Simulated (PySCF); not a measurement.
Run report: C7H12O, NMR shielding calculation

C7H12O (3-ethylcyclopentanone), computed with GIAO PBE0/pcSseg-1 NMR shielding, non-relativistic, gas phase (PySCF 2.14.0).

The geometry comes from this level: GFN2-xTB. It belongs to a series of runs on one base structure; here: PBE0/pcSseg-1; level_shift 0.2. Figures and captions count atoms from 1; the log counts them from 0 in places.

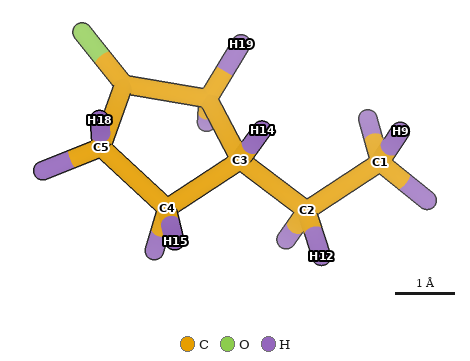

**Figure 1.** The structure (stick view, seen at a tilt; atoms are numbered from 1 in the order of the input).

Input
```
{"job": {"kind": "nmr", "xc": "PBE0", "basis": "pcSseg-1", "pop": false, "scf": {"level_shift": 0.2}}, "charge": 0, "multiplicity": 1}
C      2.518445    -0.212206     0.634275
C      1.529503     0.418026    -0.339837
C      0.158309    -0.251042    -0.289521
C     -0.835819     0.335863    -1.301468
C     -2.201776    -0.099423    -0.780991
C     -2.043663    -0.172664     0.723540
O     -2.935362    -0.283700     1.521406
C     -0.568240    -0.083657     1.046631
H      2.616566    -1.278323     0.440929
H      2.187966    -0.077272     1.661076
H      3.498700     0.246198     0.528596
H      1.921919     0.335516    -1.356256
H      1.422551     1.481687    -0.113221
H      0.281363    -1.319978    -0.494795
H     -0.642879    -0.009953    -2.315744
H     -0.763562     1.425254    -1.293298
H     -3.018427     0.565244    -1.059529
H     -2.456879    -1.102705    -1.131764
H     -0.290744    -0.816382     1.802693
H     -0.383118     0.910196     1.463335
```

The first line tells a small driver script what to run in PySCF; the rest is the geometry in Å.

Machine: 1 CPU thread, shared host.

Launch command:
```bash
OMP_NUM_THREADS=1 python <driver script> task.json out
```

Output
```
final grid: 154128 points
cycle   1  E = -348.6012801233  dE =  1.077e+00  |g| = 8.276e-01  |ddm| = 3.857e+00
cycle   2  E = -348.5085542404  dE =  9.273e-02  |g| = 1.179e+00  |ddm| = 1.703e+00
cycle   3  E = -348.7336189904  dE = -2.251e-01  |g| = 2.589e-01  |ddm| = 6.882e-01
cycle   4  E = -348.7466846855  dE = -1.307e-02  |g| = 5.096e-02  |ddm| = 2.706e-01
cycle   5  E = -348.7473588766  dE = -6.742e-04  |g| = 9.662e-03  |ddm| = 8.128e-02
cycle   6  E = -348.7473803538  dE = -2.148e-05  |g| = 4.985e-03  |ddm| = 1.184e-02
cycle   7  E = -348.7473851101  dE = -4.756e-06  |g| = 1.652e-03  |ddm| = 4.590e-03
cycle   8  E = -348.7473857002  dE = -5.900e-07  |g| = 2.363e-04  |ddm| = 2.206e-03
cycle   9  E = -348.7473857243  dE = -2.416e-08  |g| = 7.515e-05  |ddm| = 7.724e-04
cycle  10  E = -348.7473857274  dE = -3.089e-09  |g| = 2.486e-05  |ddm| = 2.436e-04
cycle  11  E = -348.7473857278  dE = -4.213e-10  |g| = 6.857e-06  |ddm| = 9.944e-05
level shift removed, Fock matrix diagonalised once more
converged SCF energy = -348.7473857278

GIAO shielding tensors (ppm)
atom      isotropic    diamagn.    paramagn.     s11        s22        s33       span
  0 C      170.833     246.387     -75.554    159.085    166.761    186.653     27.568
  1 C      152.342     246.227     -93.885    138.038    148.945    170.044     32.006
  2 C      143.684     249.674    -105.991    126.993    139.395    164.663     37.670
  3 C      152.964     248.379     -95.414    131.896    150.826    176.171     44.276
  4 C      144.856     253.263    -108.407    125.493    140.631    168.444     42.951
  5 C      -35.401     249.927    -285.328   -107.724    -63.221     64.742    172.466
  6 O     -330.404     394.140    -724.544   -934.934   -416.063    359.786   1294.720
  7 C      139.936     252.301    -112.365    123.624    138.322    157.863     34.239
  8 H       30.822      29.755       1.068     26.708     28.844     36.916     10.208
  9 H       30.639      30.169       0.470     25.669     30.324     35.925     10.256
 10 H       30.455      27.645       2.810     25.728     27.520     38.116     12.388
 11 H       29.974      31.233      -1.259     24.862     29.736     35.324     10.462
 12 H       30.671      31.910      -1.240     26.407     30.500     35.106      8.699
 13 H       29.944      34.169      -4.225     26.777     28.950     34.106      7.328
 14 H       29.630      31.185      -1.555     25.385     27.995     35.510     10.126
 15 H       30.367      31.927      -1.560     25.621     30.241     35.238      9.617
 16 H       29.468      29.006       0.462     25.308     27.948     35.149      9.840
 17 H       29.519      29.670      -0.151     25.640     27.625     35.291      9.650
 18 H       29.303      31.929      -2.626     25.148     28.986     33.775      8.626
 19 H       30.198      32.018      -1.820     26.450     29.483     34.660      8.210
```

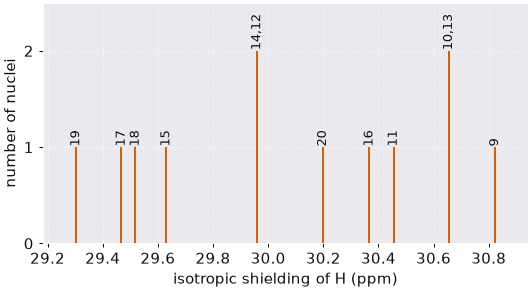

**Figure 2.** Isotropic shieldings of the hydrogen nuclei in this fixed geometry, labelled by atom number; shielding grows to the right, so chemical shift grows to the left. The least shielded is H19 (29.3 ppm), the most shielded H9 (30.8 ppm).

Results in brief

```tsv
quantity	value
outcome	converged
total energy	−348.747386 hartree
HOMO	−6.99 eV
LUMO	−0.43 eV
dipole moment	3.16 D
isotropic shielding, C	−35.4 to 170.8 ppm
isotropic shielding, O	−330.4 ppm
isotropic shielding, H	29.3 to 30.8 ppm
wall time	27 s
peak memory	0.87 GiB
```

Settings chosen away from the usual ones: PBE0/pcSseg-1; level_shift 0.2.

Hardware: one thread of Arm Neoverse V2. The machine was shared with other jobs.
